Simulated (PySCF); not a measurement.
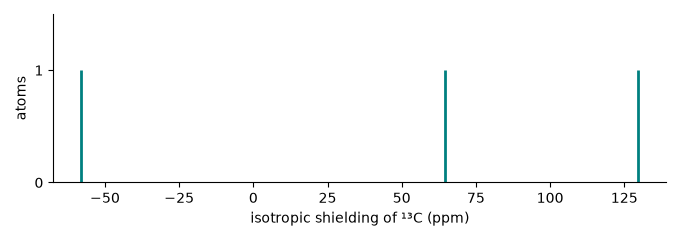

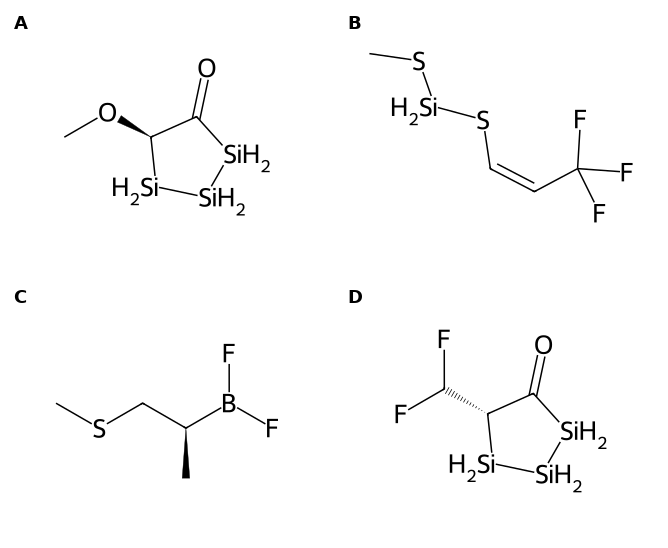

The sticks are computed shieldings of one of the molecules, for one fixed geometry (GFN2-xTB) with near-equal lines merged to their mean. Low shielding means a high chemical shift. Method: GIAO PBE0/pcSseg-1 NMR shielding, non-relativistic, gas phase (PySCF 2.14.0).

Match the spectrum to a structure.

Answer. D, `O=C1[SiH2][SiH2][SiH2][C@@H]1C(F)F`. Its 3 C atoms give lines at −58.1, 64.7, 129.8 ppm.

The geometry is semi-empirical. Around B, Si such bond lengths and angles can be off by a tenth of an ångström or more and by several degrees, and values that hang on the shape move with them.

Cost: 4 timed runs behind this (PBE0/pcSseg-1 NMR shielding; inputs of 17 to 18 atoms) needed 26 to 56 s of wall time each, on one thread of Arm Neoverse V1. The hosts were shared with other jobs, which can slow a run.
